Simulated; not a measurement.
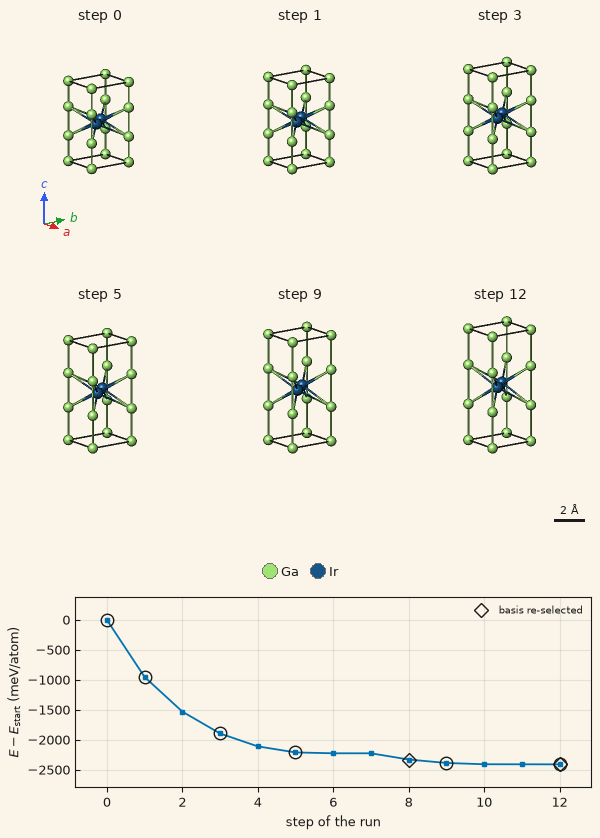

Frames of a relaxation of a crystal of Ga3Ir2 (a generated structure, set up in P6/mmm) (coarse preliminary run), marked on the history of the run. A ball-and-stick model of the cell of the calculation, seen slightly off an axis.

The calculation used DFT PBE, scalar-relativistic, plane waves, PAW. Settings: plane-wave cutoff 420 eV; k-point mesh 6 × 6 × 4; occupations gaussian; smearing width 0.1 eV; no spin polarisation; cell and atoms relaxed; force threshold 0.04 eV/Å; at most 70 steps.

What happens along the run?

After 10 accepted moves (12 points after the start) the energy has fallen by 2409 meV per atom. Largest force component: 9.6 eV/Å at the start, 0.013 eV/Å at the end. Pressure: 91.38 GPa at the start and −0.18 GPa at the end. At 2 points the geometry stayed and the basis and grid were re-selected for the new cell (energy shift of 104 meV per atom at most each time). The largest moves relative to the cell, 0.040 Å, are those of Ga atoms. Ir stays in place. The volume changes by +48.9 %, with a = b 4.113 → 4.255 Å (+3.5 %), c 5.468 → 7.608 Å (+39.1 %). Some distances before and after: Ga–Ga 1.743 → 2.466 Å, Ga–Ga 1.981 → 2.676 Å, Ga–Ir 2.573 → 2.798 Å, Ir–Ir 2.375 → 2.457 Å. The space group stays P6/mmm (No. 191). Energy changes below include the shifts from bases selected anew. From step 0 to 1: Ga atoms move most (0.05 Å), volume +7.8 %, energy −952 meV per atom. From step 1 to 3: volume +14.7 %, energy −942 meV per atom. From step 3 to 5: volume +10.3 %, energy −316 meV per atom. From step 5 to 9: Ga atoms move most (0.02 Å), volume +4.8 %, energy −176 meV per atom. From step 9 to 12: volume +4.2 %, energy −23.0 meV per atom.

```tsv
step	E − E(0), meV/atom	largest force component, eV/Å	pressure, GPa	volume, Å³/atom	note
0	0.00	9.6244	91.38	16.022	
1	-952.34	1.9621	60.29	17.266	
2	-1529.38	0.5666	37.96	18.584	
3	-1894.41	0.0733	22.61	19.811	
4	-2109.27	0.0725	11.37	20.923	
5	-2210.35	0.0928	2.83	21.848	
6	-2224.64	0.0604	0.09	22.042	
7	-2224.80	0.0137	0.05	22.060	
8	-2328.71	0.0289	6.30	22.060	same geometry, new basis
9	-2386.13	0.0080	2.57	22.895	
10	-2407.33	0.0320	0.47	23.597	
11	-2408.15	0.0120	-0.20	23.862	
12	-2409.11	0.0133	-0.18	23.862	same geometry, new basis
```

The PBE cell relaxation behind this (5 atoms in its input) took 2.4 min on one thread of Intel Xeon at 2.5 GHz (Skylake/Cascade Lake), with a peak memory of 0.46 GiB. Launch command: `dft run input.yaml --threads 1 --pin off --max-ram 2560MiB --backend cpu --events-out ev --progress --plain --runs-dir out`. The host was shared, so the time is rough. The program was a development build.
